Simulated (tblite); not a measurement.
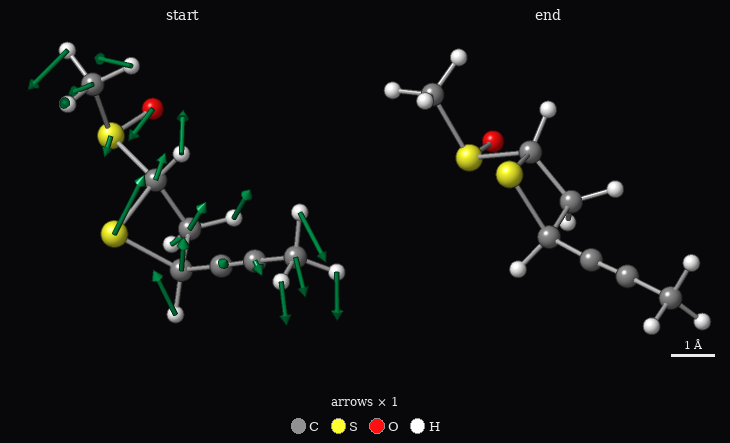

The structure of C7H10OS2 before (left) and after (right) a relaxation, at one scale. The green arrows give the displacements, at their true length.

The picture is a ball-and-stick view, seen from a free direction.

Theory: GFN2-xTB geometry optimisation, gas phase (tblite 0.8.0). 

> Describe what moved and what it gained.

The atom that moves furthest after the best rigid fit is an S atom (1.76 Å). Largest moves by element: S 1.76 Å, H 1.50 Å, O 1.02 Å, C 0.99 Å. Near-neighbour distances that change, for instance: O–S 1.500 → 1.462 Å, C–S 1.833 → 1.868 Å, C–C 1.557 → 1.522 Å, C–S 1.807 → 1.840 Å. Among the angles between lasting bonds that change: S–C–H 113.2° → 107.9°, C–C–S 115.3° → 110.6°, C–C–S 88.8° → 93.5°. Among other motions, torsion angles change about C–C by about 45°, C–C by about 45°, C–S by about 40°. The energy falls by 0.303 eV in 175 geometry steps.

The GFN2-xTB geometry optimisation behind this (20 atoms in its input) needed 4.7 s (wall time) on one thread of Intel Xeon at 2.7 GHz, with a peak memory of 0.18 GiB. The host was shared, so the time is rough.
